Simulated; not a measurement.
H$_{3}$Si···H$_{2}$O (doublet)

Input

```
crystal:
  periodic: [false, false, false]
  atoms:
    - { symbol: Si, position_ang: [-0.163016, 0.19874, -0.076529] }
    - { symbol: H, position_ang: [0.043672, 0.45337, 2.56597] }
    - { symbol: H, position_ang: [1.320665, 0.100456, -0.068758] }
    - { symbol: H, position_ang: [-0.631825, 0.991376, -1.255447] }
    - { symbol: H, position_ang: [-0.816027, -1.140466, -0.075913] }
    - { symbol: O, position_ang: [0.29238, -0.491707, 2.682887] }
    - { symbol: H, position_ang: [-0.558849, -0.912868, 2.85629] }
magnetization:
  spin_polarized: true
  initial_magnetization: 1
basis:
  gaussian: { orbitals: def2-SVP }
hamiltonian:
  xc: r2scanh
  dispersion: d4
relax:
  f_tol: 0.03
  max_steps: 50
output:
  orbitals: {}
```

Run with:

```sh
dft run input.yaml --threads 2 --pin off --max-ram 3072MiB --backend cpu --events-out ev --progress --plain --runs-dir out
```

The fields are those of the run's last geometry, not of the input's.

Computed with UKS r2SCANh-D4/def2-SVP.

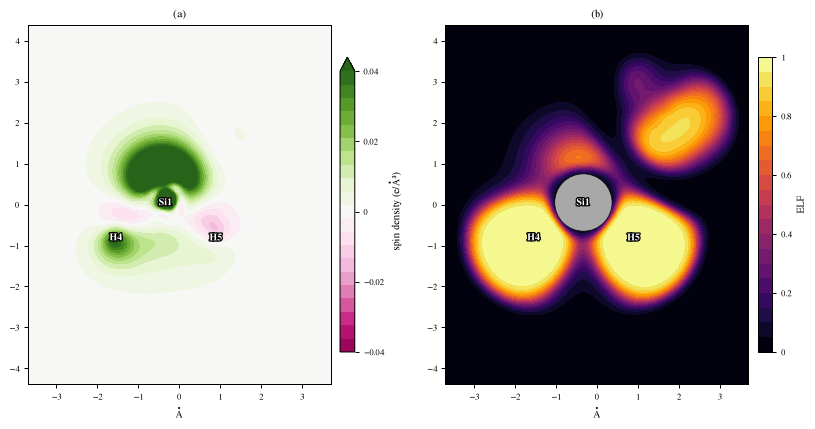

Figure 1. (a) spin density; (b) electron localisation function on the plane of atoms H4, Si1 and H5. Grey discs cover the atomic cores in the ELF map.

Question: Describe what can be read from this map.

Answer:
- Atoms in the plane: Si and H.
- Si–H (1.50 Å): the ELF climbs to about 1 towards the hydrogen, as it does in any bond to H.
- The ELF also peaks beside O6, away from the bonds: non-bonding electrons, paired or unpaired.
- The unpaired spin (1 electron) lies mostly on Si1 (about 0.8), in electrons by Hirshfeld's partition.

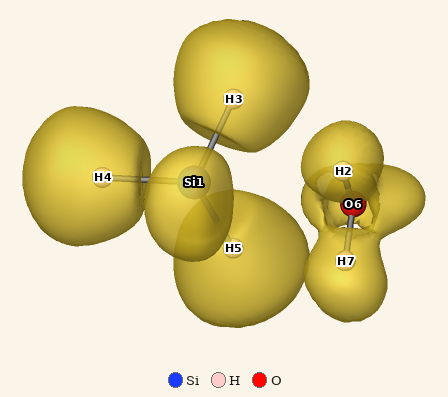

Figure 2. Isosurface of the ELF at 0.8 (yellow), seen at a tilt. Core shells and regions of very low density are left out.

Question: Describe the localisation domains.

Answer: At this value the surface marks out three regions around hydrogen nuclei, one lobe on Si, pointing away from the bonds (non-bonding electrons) and one joined region spread over several atoms (H, O), in which their bonds and any lone pairs are merged. Profiles from the grid: Si1···O6 (2.85 Å): the ELF is about 0.10 at the midpoint. O–H (0.96 Å): the ELF climbs to about 1 towards the hydrogen (an ordinary covalent bond to hydrogen).

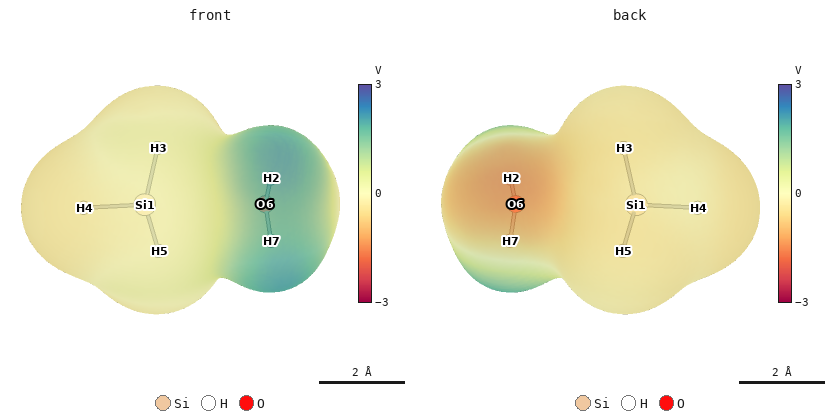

Figure 3. The electrostatic potential painted on the density surface at 0.001 e/bohr³, seen from the front and from behind; the colour scale runs from red (negative) to blue (positive).

Question: Describe the electrostatic potential map.

Answer: The most negative region (about −1.4 V) lies over O6, the most positive (about +2.0 V) over H2 and H7. O6 is a likely acceptor of a hydrogen bond.

The r2SCANh-D4/def2-SVP relaxation behind this (7 atoms in its input) needed 36 s of wall time on 2 threads of Arm Neoverse V2, with a peak memory of 0.16 GiB. The host was shared, and the program was a development build.
